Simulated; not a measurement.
# 1T-MgF₂ bilayer from above and from the side

1T-MgF₂ bilayer; a = 3.094 Å in the plane. This is the relaxed structure, by PBE with D3(BJ) dispersion.

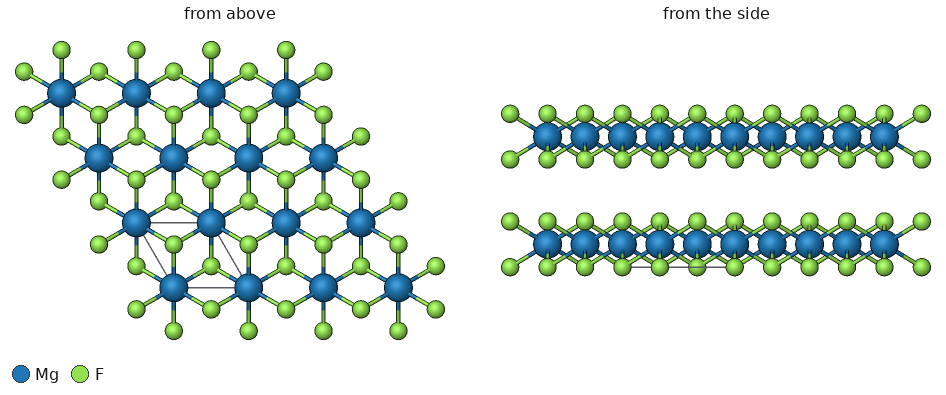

Two layers lie on one another. The gap between them, from the highest nuclei of one to the lowest of the next, measures 2.56 Å, and no bonds cross it. The closest atoms on its two sides are 3.12 Å apart. Around each Mg lie six F, at the corners of a distorted octahedron, 2.02 Å away. Seen from above, the upper and lower neighbours of Mg show at different places, turned by about 60°, which tells the octahedron from a prism.

Measured cost: 23 s on 2 threads of Intel Xeon Platinum 8375C at 2.90GHz (Ice Lake), shared host (cell relaxation, PBE-D3(BJ), MgF2, 6 atoms, k-mesh 12×12×1, cutoff 420 eV).
